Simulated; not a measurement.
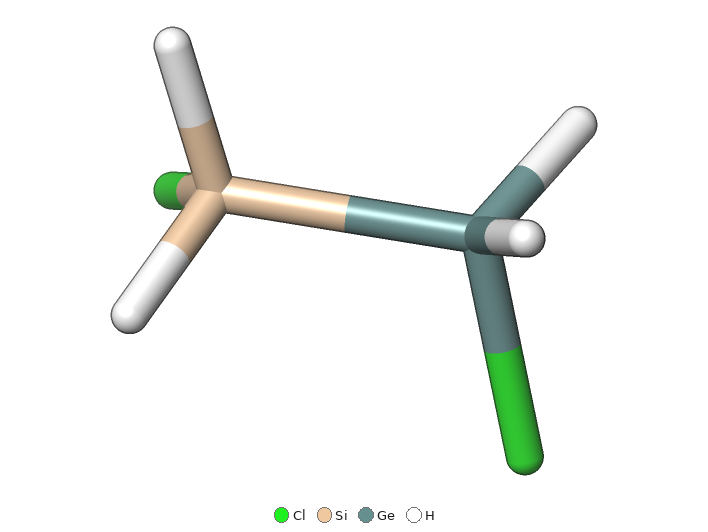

The picture shows the input geometry.

Input file:

```yaml
crystal:
  periodic: [false, false, false]
  atoms:
    - {symbol: Cl, position_ang: [-2.480731, 0.766077, 0.009588]}
    - {symbol: Si, position_ang: [-0.729831, 0.218756, 0.931515]}
    - {symbol: Ge, position_ang: [0.936283, -0.110117, -0.740944]}
    - {symbol: Cl, position_ang: [0.256819, -1.765665, -1.954747]}
    - {symbol: H, position_ang: [-0.330021, 1.302373, 1.863975]}
    - {symbol: H, position_ang: [-0.956271, -1.038952, 1.681673]}
    - {symbol: H, position_ang: [1.095086, 1.091689, -1.683337]}
    - {symbol: H, position_ang: [2.300866, -0.521261, -0.163523]}
basis:
  gaussian: {orbitals: def2-SVP}
hamiltonian: {xc: {name: r2SCAN}}
md: {timestep: 0.5 fs, n_steps: 50, ensemble: nvt_langevin, temperature: 300, initial_velocities: maxwell_boltzmann, friction: 0.01, seed: 600}
```

Command:

```sh
dft run in.yaml --threads 4 --pin off --events-out ev --progress --plain --max-ram 10444MiB
```

What the program printed (its end):

```
mean field -89488.66093587 eV, -3288.6476318003 hartree, gradient 8.1e-6 eV, S^2 0.000000; 1 other end points of the search recorded, 0 dependent functions left out
the calculation of the forces begins
reference -89488.66094509 eV, -3288.6476321391 hartree; 42, 42 occupied and 64, 64 virtual orbitals, 1169 factors
md step    50: t =    25.00 fs  T =   263.7 K  F+E_penalty+E_count = -89488.66093587 eV  E_kin = 0.272679 eV  (27 SCF iters)
Total energy: -89488.66094509 eV, -3288.6476321391 hartree
Atom 0 at    -2.474896     0.761544    -0.025032 Å, force     0.218072    -0.201931     0.277283 eV/Å
Atom 1 at    -0.716983     0.254660     1.024281 Å, force    -0.502726     0.844198    -1.580313 eV/Å
Atom 2 at     0.908603    -0.124763    -0.723530 Å, force     0.152205    -0.222691     0.715149 eV/Å
Atom 3 at     0.274687    -1.768003    -1.965834 Å, force    -0.330804    -0.364184    -0.049435 eV/Å
Atom 4 at    -0.523953     1.332881     1.996550 Å, force     0.382266     0.409875     0.214962 eV/Å
Atom 5 at    -0.861712    -0.965001     1.757102 Å, force    -0.201659    -1.117115     0.524111 eV/Å
Atom 6 at     1.199619     0.919392    -1.778848 Å, force     0.106730     0.477111     0.062450 eV/Å
Atom 7 at     2.148121    -0.673444     0.012069 Å, force     0.175916     0.174738    -0.164208 eV/Å
Dipole moment:     0.344361     0.254582     0.389382 e Å
```

The run converged.

Time and hardware: the run behind this (8 atoms in its input) needed 95 s of wall time on 4 threads of Arm Neoverse V2. The host was shared, so the time is rough. The program was a development build.
